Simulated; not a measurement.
# Ge: a trial structure relaxed, part 3 of 4

Where does Ge go from the start given, iodine type (Cmce, No. 64)?

DFT r2SCAN, scalar-relativistic, plane waves, PAW.

### 4 Coarse relaxation

The input, input.yaml:

```yaml
crystal:
  lattice:
    - [0.0, 2.0546844277, 2.7215514535]
    - [1.7482933054, 0.0, 2.7215514535]
    - [1.7482933054, 2.0546844277, 0.0]
  atoms:
    - { symbol: Ge, position: [0.5, 0.5, 0.5] }
basis:
  ecutwfc: 500
kpoints:
  mp_grid: { grid: [8, 8, 8] }
hamiltonian:
  xc: r2scan
scf:
  occupations: { method: gaussian, width: 0.1 }
  lower_state_search: "off"
output:
  forces: true
  stress: true
  eigenvalues: true
relax:
  adjacent_minimum: "off"
  f_tol: 0.04
  max_steps: 70
  cell: { stress_tol: 0.4 }
```

The program printed:

```text
Warning: RAYON_NUM_THREADS=1 ignored (pool sized by the plan → 1); use --threads N
Engine: dft, x86_64-unknown-linux-gnu
Pseudopotentials: kind: paw
Pseudopotential: Ge, paw, valence charge 14, recommended cutoff 500 eV (meta_gga), Ge.paw
Functional definition: r2SCAN
  parameter k0 = 0.174
  parameter k1 = 0.065
  parameter a1 = 4.9479
  exchange = r2scan_x(k0 = k0, k1 = k1, a1 = a1)
  correlation = r2scan_c
Crystal: 1 atoms, lattice volume = 19.553 Å³
Basis set: ecut = 500 eV, 485 PW (Γ), exchange–correlation on 100×96×80 points (64 copies of the dense FFT grid, shifted against one another)
Bands: 11, of which v1, the nominal top of the filled ones, is band 7 counted from 1 (6 counted from 0)
Symmetry: 8 space group operations
Space group: Fmmm (ITA 69), of the structure as read, at distance tolerance 2.7e-5 Å
k-points: 95 of 512
Non-local potential: Ge, projectors of the file, l = 0: 2, l = 1: 2, l = 2: 3, l = 3: 1
PAW form: soft (Blöchl's): semilocal exchange-correlation on the pseudo side does not see the compensation charge
PAW frozen core: Ge, regenerated for the run's functional (the file was generated under x = pbe(κ = 0.804, μ = 0.2195149727645171), c = pbe(β = 0.06672455060314922))
PAW one-centre angular grid: Ge, 590 points (default); XC on 160 Gauss nodes
Initial density: superposition of atomic densities (neutral atoms: chi_scale 0, normalization atom), corrected by the library's trained network
Initial wavefunctions: pseudopotential atomic-orbital guess
Functional: x = r2scan, c = r2scan; τ floored in thin density (d = 2e-4 eV/Å³)
SCF iter   1: F=-4302.283164 eV  HF=-4302.280009 eV  |F-HF|=3.15e-3  |Δ(HF+E_count)|=         —  Δρ=7.07e-3  dr2=2.87e-3  dr2_τ=4.06e-4  ethr=1.77e-3  ⟨swp⟩=5.1  Hψ=6004  notcnv=0
preconditioner: auto → none  [metal: Δε(μ)=0.090 eV  Ē_g=28.255 eV  σ=0.100 eV  W_gap=0.41  n_scr=2 (ndim 8)  ℏωp=31.4 eV  f_vac=0.000  D(μ)=0.29/eV (n_scr^D=0)  sad-step TF]
SCF iter   2: F=-4302.287683 eV  HF=-4302.287149 eV  |F-HF|=5.34e-4  |Δ(HF+E_count)|=   7.14e-3  Δρ=2.70e-3  dr2=4.96e-4  dr2_τ=9.69e-6  ethr=2.05e-5  ⟨swp⟩=2.0  Hψ=2829  notcnv=0  defer=21
SCF iter   3: F=-4302.287779 eV  HF=-4302.287633 eV  |F-HF|=1.46e-4  |Δ(HF+E_count)|=   4.84e-4  Δρ=1.37e-3  dr2=1.26e-4  dr2_τ=2.80e-6  ethr=3.54e-6  ⟨swp⟩=2.0  Hψ=1214  notcnv=0  defer=21
SCF iter   4: F=-4302.287814 eV  HF=-4302.287813 eV  |F-HF|=1.29e-6  |Δ(HF+E_count)|=   1.80e-4  Δρ=6.16e-5  dr2=5.20e-7  dr2_τ=8.00e-9  ethr=8.97e-7  ⟨swp⟩=2.0  Hψ=1216  notcnv=0  defer=21
iter 5 did not close the SCF: its close was put off for the readings that it lacked (scf_convergence_deferred on its scf_iter line)
SCF iter   5: F=-4302.287815 eV  HF=-4302.287815 eV  |F-HF|=3.97e-8  |Δ(HF+E_count)|=   1.52e-6  Δρ=1.01e-5  dr2=1.18e-8  dr2_τ=1.65e-10  ethr=3.71e-9  ⟨swp⟩=2.9  Hψ=1617  notcnv=0  defer=21
SCF iter   6: F=-4302.287815 eV  HF=-4302.287815 eV  |F-HF|=5.41e-10  |Δ(HF+E_count)|=   5.07e-8  Δρ=1.09e-6  dr2=2.20e-10  dr2_τ=2.56e-12  ethr=8.40e-11  ⟨swp⟩=2.9  Hψ=3804  notcnv=0
SCF 1 converged in 6 iterations: F = -4302.287815 eV  dr2 = 2.20e-10
relax step   1: F+E_penalty+E_count = -4302.28781464 eV  Δ(F+E_penalty+E_count) = +0.000e0 eV  max|allowed force component| = 0.000e0 eV/Å  Δτ_max = 0.0000 Å  P = -0.851 GPa  Ω = 19.553 Å³  (6 SCF iters, dr2 threshold 1.00e-7 eV, accepted)
Crystal: 1 atoms, lattice volume = 18.995 Å³
Basis set: ecut = 500 eV, 469 PW (Γ), exchange–correlation on 100×96×80 points (64 copies of the dense FFT grid, shifted against one another)
Initial density: handed on by an earlier stage of this run
Initial wavefunctions: those handed on with the density
iter 1 solved again at ethr=2.40e-6 eV; its pass at ethr=3.10e-3 eV (dr2=3.36e-4 eV) is discarded
SCF iter   1: F=-4302.309305 eV  HF=-4302.296403 eV  |F-HF|=1.29e-2  |Δ(HF+E_count)|=         —  Δρ=1.71e-3  dr2=3.36e-4  dr2_τ=3.90e-3  ethr=2.40e-6  ⟨swp⟩=2.5  Hψ=8956  notcnv=0
preconditioner: auto → none  [metal: Δε(μ)=0.084 eV  Ē_g=28.260 eV  σ=0.100 eV  W_gap=0.42  n_scr=2 (ndim 8)  ℏωp=31.9 eV  f_vac=0.000  D(μ)=0.41/eV (n_scr^D=0)]
SCF iter   2: F=-4302.310246 eV  HF=-4302.310075 eV  |F-HF|=1.71e-4  |Δ(HF+E_count)|=   1.37e-2  Δρ=1.36e-3  dr2=2.31e-4  dr2_τ=2.04e-6  ethr=2.40e-6  ⟨swp⟩=2.0  Hψ=2087  notcnv=0
SCF iter   3: F=-4302.310278 eV  HF=-4302.310247 eV  |F-HF|=3.07e-5  |Δ(HF+E_count)|=   1.72e-4  Δρ=5.43e-4  dr2=3.39e-5  dr2_τ=2.90e-7  ethr=1.65e-6  ⟨swp⟩=2.0  Hψ=1223  notcnv=0
SCF iter   4: F=-4302.310283 eV  HF=-4302.310285 eV  |F-HF|=1.45e-6  |Δ(HF+E_count)|=   3.76e-5  Δρ=1.13e-4  dr2=2.10e-6  dr2_τ=1.78e-8  ethr=2.42e-7  ⟨swp⟩=3.0  Hψ=1673  notcnv=0
SCF iter   5: F=-4302.310284 eV  HF=-4302.310284 eV  |F-HF|=6.31e-8  |Δ(HF+E_count)|=   5.04e-7  Δρ=5.42e-5  dr2=5.77e-7  dr2_τ=2.78e-9  ethr=1.50e-8  ⟨swp⟩=2.0  Hψ=1656  notcnv=0
SCF iter   6: F=-4302.310284 eV  HF=-4302.310284 eV  |F-HF|=3.28e-8  |Δ(HF+E_count)|=   9.68e-8  Δρ=2.43e-5  dr2=1.14e-7  dr2_τ=5.68e-10  ethr=4.12e-9  ⟨swp⟩=1.7  Hψ=1155  notcnv=0
SCF iter   7: F=-4302.310284 eV  HF=-4302.310284 eV  |F-HF|=5.49e-9  |Δ(HF+E_count)|=   3.93e-8  Δρ=8.58e-6  dr2=1.39e-8  dr2_τ=8.28e-11  ethr=7.14e-10  ⟨swp⟩=4.1  Hψ=3204  notcnv=0
the search or the solves at the SCF's close seem to have found levels that the self-consistency loop had missed (the run counts 1). By its estimate they hold under 1e-12 electrons; where the run keeps them, the occupations were computed again with them
SCF 2 converged in 7 iterations: F = -4302.310284 eV  dr2 = 1.39e-8
relax step   2: F+E_penalty+E_count = -4302.31028444 eV  Δ(F+E_penalty+E_count) = -2.247e-2 eV  max|allowed force component| = 0.000e0 eV/Å  Δτ_max = 0.0000 Å  P = +0.654 GPa  Ω = 18.995 Å³  energy of the carried Pulay correction = +1.952e-4 eV  (7 SCF iters, dr2 threshold 1.00e-7 eV, accepted)
Crystal: 1 atoms, lattice volume = 19.373 Å³
Basis set: ecut = 500 eV, 473 PW (Γ), exchange–correlation on 100×96×80 points (64 copies of the dense FFT grid, shifted against one another)
iter 1 solved again at ethr=4.08e-6 eV; its pass at ethr=3.10e-3 eV (dr2=5.71e-4 eV) is discarded
SCF iter   1: F=-4302.311046 eV  HF=-4302.305604 eV  |F-HF|=5.44e-3  |Δ(HF+E_count)|=         —  Δρ=1.58e-3  dr2=5.72e-4  dr2_τ=1.23e-3  ethr=4.08e-6  ⟨swp⟩=1.1  Hψ=8269  notcnv=0
preconditioner: auto → none  [metal: Δε(μ)=0.034 eV  Ē_g=28.117 eV  σ=0.100 eV  W_gap=0.19  n_scr=2 (ndim 8)  ℏωp=31.6 eV  f_vac=0.000  D(μ)=0.49/eV (n_scr^D=0)]
SCF iter   2: F=-4302.311538 eV  HF=-4302.311475 eV  |F-HF|=6.35e-5  |Δ(HF+E_count)|=   5.87e-3  Δρ=9.62e-4  dr2=1.24e-4  dr2_τ=9.56e-7  ethr=4.08e-6  ⟨swp⟩=3.0  Hψ=1720  notcnv=0
SCF iter   3: F=-4302.311547 eV  HF=-4302.311536 eV  |F-HF|=1.09e-5  |Δ(HF+E_count)|=   6.15e-5  Δρ=4.23e-4  dr2=2.32e-5  dr2_τ=1.36e-7  ethr=8.88e-7  ⟨swp⟩=1.0  Hψ=1045  notcnv=0
SCF iter   4: F=-4302.311549 eV  HF=-4302.311549 eV  |F-HF|=3.22e-7  |Δ(HF+E_count)|=   1.27e-5  Δρ=3.13e-5  dr2=1.15e-7  dr2_τ=2.57e-9  ethr=1.66e-7  ⟨swp⟩=2.0  Hψ=1238  notcnv=0
SCF iter   5: F=-4302.311549 eV  HF=-4302.311549 eV  |F-HF|=1.18e-8  |Δ(HF+E_count)|=   1.33e-7  Δρ=1.17e-5  dr2=1.68e-8  dr2_τ=3.20e-10  ethr=7.14e-10  ⟨swp⟩=5.0  Hψ=5171  notcnv=0
SCF 3 converged in 5 iterations: F = -4302.311549 eV  dr2 = 1.68e-8
relax step   3: F+E_penalty+E_count = -4302.31154879 eV  Δ(F+E_penalty+E_count) = -1.264e-3 eV  max|allowed force component| = 0.000e0 eV/Å  Δτ_max = 0.0000 Å  P = -0.077 GPa  Ω = 19.373 Å³  energy of the carried Pulay correction = +6.163e-5 eV  (5 SCF iters, dr2 threshold 1.00e-7 eV, accepted)
Crystal: 1 atoms, lattice volume = 19.547 Å³
Basis set: ecut = 500 eV, 477 PW (Γ), exchange–correlation on 100×96×80 points (64 copies of the dense FFT grid, shifted against one another)
iter 1 solved again at ethr=2.10e-6 eV; its pass at ethr=3.10e-3 eV (dr2=2.94e-4 eV) is discarded
SCF iter   1: F=-4302.313639 eV  HF=-4302.312435 eV  |F-HF|=1.20e-3  |Δ(HF+E_count)|=         —  Δρ=1.03e-3  dr2=2.82e-4  dr2_τ=2.41e-4  ethr=2.10e-6  ⟨swp⟩=1.8  Hψ=8045  notcnv=0
preconditioner: auto → none  [insulator: Δε(μ)=0.162 eV  Ē_g=28.087 eV  σ=0.100 eV  W_gap=0.64  n_scr=2 (ndim 8)  ℏωp=31.4 eV  f_vac=0.000  D(μ)=0.20/eV (n_scr^D=0)  ε∞_Penn≈2.3]
SCF iter   2: F=-4302.313778 eV  HF=-4302.313773 eV  |F-HF|=4.66e-6  |Δ(HF+E_count)|=   1.34e-3  Δρ=2.48e-4  dr2=8.05e-6  dr2_τ=1.77e-7  ethr=2.01e-6  ⟨swp⟩=2.0  Hψ=1234  notcnv=0
SCF iter   3: F=-4302.313778 eV  HF=-4302.313777 eV  |F-HF|=9.42e-7  |Δ(HF+E_count)|=   4.50e-6  Δρ=9.76e-5  dr2=1.21e-6  dr2_τ=8.76e-9  ethr=5.75e-8  ⟨swp⟩=2.5  Hψ=1485  notcnv=0
SCF iter   4: F=-4302.313779 eV  HF=-4302.313779 eV  |F-HF|=2.36e-8  |Δ(HF+E_count)|=   1.19e-6  Δρ=2.37e-5  dr2=6.05e-8  dr2_τ=1.30e-9  ethr=7.14e-10  ⟨swp⟩=3.6  Hψ=4952  notcnv=0
SCF 4 converged in 4 iterations: F = -4302.313779 eV  dr2 = 6.05e-8
relax step   4: F+E_penalty+E_count = -4302.31377856 eV  Δ(F+E_penalty+E_count) = -2.230e-3 eV  max|allowed force component| = 0.000e0 eV/Å  Δτ_max = 0.0000 Å  P = -0.418 GPa  Ω = 19.547 Å³  energy of the carried Pulay correction = +1.347e-6 eV  (4 SCF iters, dr2 threshold 1.00e-7 eV, accepted)
Crystal: 1 atoms, lattice volume = 19.422 Å³
iter 1 solved again at ethr=7.48e-7 eV; its pass at ethr=3.10e-3 eV (dr2=1.05e-4 eV) is discarded
SCF iter   1: F=-4302.313831 eV  HF=-4302.313425 eV  |F-HF|=4.06e-4  |Δ(HF+E_count)|=         —  Δρ=6.67e-4  dr2=9.30e-5  dr2_τ=1.49e-4  ethr=7.48e-7  ⟨swp⟩=2.0  Hψ=7928  notcnv=0
preconditioner: auto → none  [insulator: Δε(μ)=0.112 eV  Ē_g=28.157 eV  σ=0.100 eV  W_gap=0.55  n_scr=2 (ndim 8)  ℏωp=31.5 eV  f_vac=0.000  D(μ)=0.25/eV (n_scr^D=0)  ε∞_Penn≈2.3]
SCF iter   2: F=-4302.313869 eV  HF=-4302.313864 eV  |F-HF|=5.02e-6  |Δ(HF+E_count)|=   4.39e-4  Δρ=3.10e-4  dr2=1.28e-5  dr2_τ=1.09e-7  ethr=6.64e-7  ⟨swp⟩=2.0  Hψ=1235  notcnv=0
SCF iter   3: F=-4302.313870 eV  HF=-4302.313870 eV  |F-HF|=1.85e-7  |Δ(HF+E_count)|=   5.85e-6  Δρ=7.48e-5  dr2=5.77e-7  dr2_τ=1.52e-8  ethr=9.13e-8  ⟨swp⟩=2.0  Hψ=1228  notcnv=0
SCF iter   4: F=-4302.313870 eV  HF=-4302.313870 eV  |F-HF|=6.94e-8  |Δ(HF+E_count)|=   3.54e-7  Δρ=1.48e-5  dr2=2.43e-8  dr2_τ=7.36e-10  ethr=7.14e-10  ⟨swp⟩=5.2  Hψ=5104  notcnv=0
SCF 5 converged in 4 iterations: F = -4302.313870 eV  dr2 = 2.43e-8
relax step   5: F+E_penalty+E_count = -4302.31387020 eV  Δ(F+E_penalty+E_count) = -9.164e-5 eV  max|allowed force component| = 0.000e0 eV/Å  Δτ_max = 0.0000 Å  P = +0.213 GPa  Ω = 19.422 Å³  energy of the carried Pulay correction = +4.466e-5 eV  (4 SCF iters, dr2 threshold 1.00e-7 eV, accepted)
Crystal: 1 atoms, lattice volume = 19.448 Å³
iter 1 solved again at ethr=1.50e-7 eV; its pass at ethr=3.10e-3 eV (dr2=2.11e-5 eV) is discarded
SCF iter   1: F=-4302.314160 eV  HF=-4302.314000 eV  |F-HF|=1.60e-4  |Δ(HF+E_count)|=         —  Δρ=3.47e-4  dr2=2.38e-5  dr2_τ=5.36e-5  ethr=1.50e-7  ⟨swp⟩=2.0  Hψ=7848  notcnv=0
preconditioner: auto → none  [insulator: Δε(μ)=0.138 eV  Ē_g=28.134 eV  σ=0.100 eV  W_gap=0.58  n_scr=2 (ndim 8)  ℏωp=31.5 eV  f_vac=0.000  D(μ)=0.21/eV (n_scr^D=0)  ε∞_Penn≈2.3]
SCF iter   2: F=-4302.314176 eV  HF=-4302.314174 eV  |F-HF|=1.65e-6  |Δ(HF+E_count)|=   1.74e-4  Δρ=1.61e-4  dr2=2.74e-6  dr2_τ=3.59e-8  ethr=1.50e-7  ⟨swp⟩=2.6  Hψ=1500  notcnv=0
SCF iter   3: F=-4302.314176 eV  HF=-4302.314176 eV  |F-HF|=2.15e-7  |Δ(HF+E_count)|=   1.64e-6  Δρ=5.68e-5  dr2=3.15e-7  dr2_τ=4.19e-9  ethr=1.96e-8  ⟨swp⟩=1.8  Hψ=1163  notcnv=0
SCF iter   4: F=-4302.314176 eV  HF=-4302.314176 eV  |F-HF|=3.10e-9  |Δ(HF+E_count)|=   2.40e-7  Δρ=3.83e-6  dr2=1.86e-9  dr2_τ=4.67e-11  ethr=7.14e-10  ⟨swp⟩=5.0  Hψ=4825  notcnv=0
SCF 6 converged in 4 iterations: F = -4302.314176 eV  dr2 = 1.86e-9
relax step   6: F+E_penalty+E_count = -4302.31417626 eV  Δ(F+E_penalty+E_count) = -3.061e-4 eV  max|allowed force component| = 0.000e0 eV/Å  Δτ_max = 0.0000 Å  P = +0.018 GPa  Ω = 19.448 Å³  energy of the carried Pulay correction = +3.567e-5 eV  (4 SCF iters, dr2 threshold 1.00e-7 eV, accepted)
Basis set: ecut = 500 eV, 477 PW (Γ), exchange–correlation on 100×100×80 points (64 copies of the dense FFT grid, shifted against one another)
Initial wavefunctions: pseudopotential atomic-orbital guess (no wavefunctions were taken with the density)
iter 1 solved again at ethr=6.98e-9 eV; its pass at ethr=3.10e-3 eV (dr2=9.77e-7 eV) is discarded
SCF iter   1: F=-4302.314287 eV  HF=-4302.314190 eV  |F-HF|=9.69e-5  |Δ(HF+E_count)|=         —  Δρ=2.71e-4  dr2=4.86e-7  dr2_τ=1.23e-6  ethr=6.98e-9  ⟨swp⟩=3.8  Hψ=9090  notcnv=0
preconditioner: auto → none  [insulator: Δε(μ)=0.142 eV  Ē_g=28.133 eV  σ=0.100 eV  W_gap=0.57  n_scr=2 (ndim 8)  ℏωp=31.5 eV  f_vac=0.000  D(μ)=0.20/eV (n_scr^D=0)  ε∞_Penn≈2.3]
SCF iter   2: F=-4302.314287 eV  HF=-4302.314258 eV  |F-HF|=2.90e-5  |Δ(HF+E_count)|=   6.82e-5  Δρ=1.35e-4  dr2=1.12e-7  dr2_τ=6.28e-7  ethr=3.47e-9  ⟨swp⟩=2.2  Hψ=1493  notcnv=0
SCF iter   3: F=-4302.314287 eV  HF=-4302.314287 eV  |F-HF|=2.33e-7  |Δ(HF+E_count)|=   2.89e-5  Δρ=1.27e-5  dr2=4.63e-9  dr2_τ=4.57e-9  ethr=8.00e-10  ⟨swp⟩=2.7  Hψ=1582  notcnv=0
SCF iter   4: F=-4302.314287 eV  HF=-4302.314287 eV  |F-HF|=1.30e-8  |Δ(HF+E_count)|=   2.25e-7  Δρ=3.96e-6  dr2=1.17e-9  dr2_τ=2.02e-10  ethr=4.57e-12  ⟨swp⟩=4.4  Hψ=3785  notcnv=0
SCF iter   5: F=-4302.314287 eV  HF=-4302.314287 eV  |F-HF|=8.73e-11  |Δ(HF+E_count)|=   1.34e-8  Δρ=3.58e-7  dr2=1.81e-11  dr2_τ=3.01e-12  ethr=4.57e-12  ⟨swp⟩=4.6  Hψ=3776  notcnv=0
SCF 7 converged in 5 iterations: F = -4302.314287 eV  dr2 = 1.81e-11
relax step   7: F+E_penalty+E_count = -4302.31428742 eV  Δ(F+E_penalty+E_count) = -1.112e-4 eV  max|allowed force component| = 0.000e0 eV/Å  Δτ_max = 0.0000 Å  P = +0.013 GPa  Ω = 19.448 Å³  stress off target by 2.64e-1 GPa  SCF on the basis re-selected at this cell (its energy is not comparable with the rows above)  (5 SCF iters)
basis re-selected at this cell: Δ(F+E_penalty+E_count) = -1.112e-4 eV, ΔP = -0.005 GPa vs the last step (what re-selecting the basis moved, of the pressure what is left beyond the Pulay correction that the steps carried, after the strain that the cell walked since its last selection, with what the two solves' SCF thresholds leave and, on support functions, any second-order correction that the steps lacked; it is no measure of the basis error at this ecutwfc). The dense FFT grid was sized anew with the basis: this SCF ran on 25×25×20 points, the steps before it on 25×24×20, so part of this shift can come from that change (see relax.cell in the input reference). This SCF's stress stands 2.64e-1 GPa from its target on what of the cell is left free (relax.cell.stress_tol is 4.00e-1 GPa) and its largest allowed force component is 0.00e0 eV/Å (relax.f_tol is 4.00e-2 eV/Å): within both
SCF converged after 5 iterations
Free energy (F): -4302.314287 eV
Harris-Foulkes:  -4302.314287 eV  (|F-HF|=8.73e-11)
Internal energy: -4302.313271 eV  (E = F + TS)
E sigma→0 (E₀):  -4302.313779 eV
Entropy (-TS):   -0.001017 eV (-1.017 meV/atom)
Fermi energy:    10.517570 eV
--- Per-component energies (eV) ---
  E_band       = -129.018948
  E_kinetic    = 109.883046
  E_local      = -2177.530264  (includes V_loc(G=0)·N_el)
  E_nonlocal   = 416.854247
  E_hartree    = 952.444357
  E_xc         = -68.860101
  E_vxc        = -67.792510  (∫ρ·V_xc dr)
  E_paw        = -2030.735351  (= ΣΔE_a)
  E_vpaw       = -319.286481  (= ΣTr[D̂ρ^β])
  E_aug_tail   = 0.000015  (compensation charges beyond the density's cutoff)
  E_vtau       = 3.964110  (kinetic-family band-sum trace: ∫τ·v_τ [+ j·A + Jᵃ·Aᵃ] dr)
  E_ewald      = -1503.283453
  E_core_change = -1.085766  (= ΣΔE_core)
  E_smearing   = -0.001017  (= −TS)
  E_closure    = 0.000000  (closes the sum)
  Σ components = -4302.314287   (vs F -4302.314287, Δ=0.00e0)
--- Forces (eV/Å), atoms counted from 1 ---
  atom   1  Ge     0.00000000     0.00000000     0.00000000
  max |Σ_I F_I| component: 5.05e-29 eV/Å
--- Stress (GPa, compression-positive) ---
       -0.263962       0.000000       0.000000
        0.000000       0.162437       0.000000
        0.000000       0.000000       0.140004
  P = ⅓ Tr σ = 0.0128 GPa (0.128 kbar)
--- Band table (eV; the first three rows and the last of 95) ---
  k-point 0: bands = ["-15.0247", "-14.9753", "-14.8547", "-14.8456", "-14.7480", "-3.1425", "16.0993", "20.4025", "20.5657", "21.4811", "24.1286"]
  k-point 1: bands = ["-15.0058", "-14.9587", "-14.8624", "-14.8455", "-14.7586", "-2.7221", "15.3035", "17.1613", "20.6061", "22.2221", "24.1413"]
  k-point 2: bands = ["-14.9900", "-14.9023", "-14.8756", "-14.8382", "-14.7836", "-1.4631", "12.0934", "14.4264", "20.1627", "21.0126", "25.4359"]
  k-point 94: bands = ["-15.0383", "-14.9761", "-14.8198", "-14.8154", "-14.7431", "0.5101", "4.5851", "17.5282", "17.7332", "20.9025", "22.8378"]
--- Relaxed structure (6 steps of the walk, 6 accepted, 1 SCFs on fresh bases) ---
  F+E_penalty+E_count = -4302.31428742 eV   max|allowed force component| = 0.000e0 eV/Å   (the final SCF, on the basis selected at the relaxed cell)
  cell:  # Å, volume = 19.4476 Å³
    - [0.0, 1.9191402234798507, 2.713858352464476]
    - [1.8669883862016123, 0.0, 2.713858352464476]
    - [1.8669883862016123, 1.9191402234798507, 0.0]
  atoms:
    - { symbol: Ge, position: [0.49999999999999994, 0.49999999999999994, 0.49999999999999994] }
```

Wall time 12 s (1 thread of an x86-64 CPU, shared host); peak memory 0.4 GiB.

Step by step:

```csv
step,energy from step 1 (eV/cell),largest force component (eV/Å),pressure (GPa),volume (Å³)
1,0.0000,0.0000,-0.85,19.55
2,-0.0225,0.0000,0.65,19.00
3,-0.0237,0.0000,-0.08,19.37
4,-0.0260,0.0000,-0.42,19.55
5,-0.0261,0.0000,0.21,19.42
6,-0.0264,0.0000,0.02,19.45
7,-0.0265,0.0000,0.01,19.45
```

Step 1 is the start. Step 7 repeats the geometry before it on a plane-wave basis chosen anew for that cell, so its energy need not be comparable with the rows above.

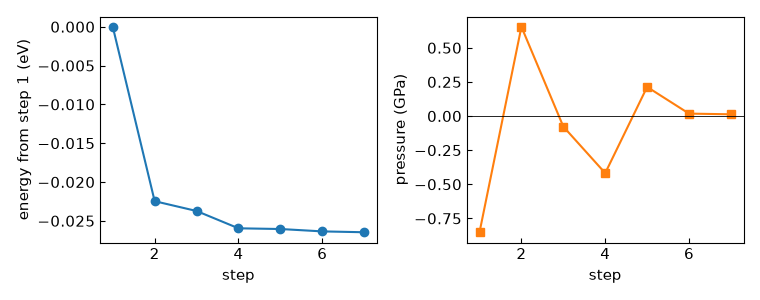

Energy and pressure along the relaxation.

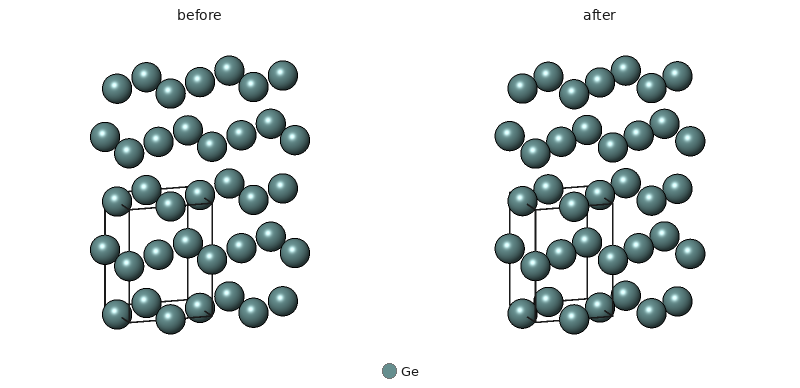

The structure before (left) and after (right) the relaxation, drawn at the same scale.

Lengths and angles in the start's conventional setting:

|  | before | after | change |
| --- | --- | --- | --- |
| a (Å) | 3.497 | 3.734 | +6.8 % |
| b (Å) | 4.109 | 3.838 | -6.6 % |
| c (Å) | 5.443 | 5.428 | -0.3 % |
| volume (Å³/atom) | 19.55 | 19.45 | -0.5 % |
| shortest distance (Å) | 2.698 | 2.677 | -0.8 % |
| space group (0.01 Å) | Fmmm | Fmmm | same |

Forces and stress were held to the start's 8 operations: a distortion of lower symmetry was not tested.

(Continued in part 4 of 4.)
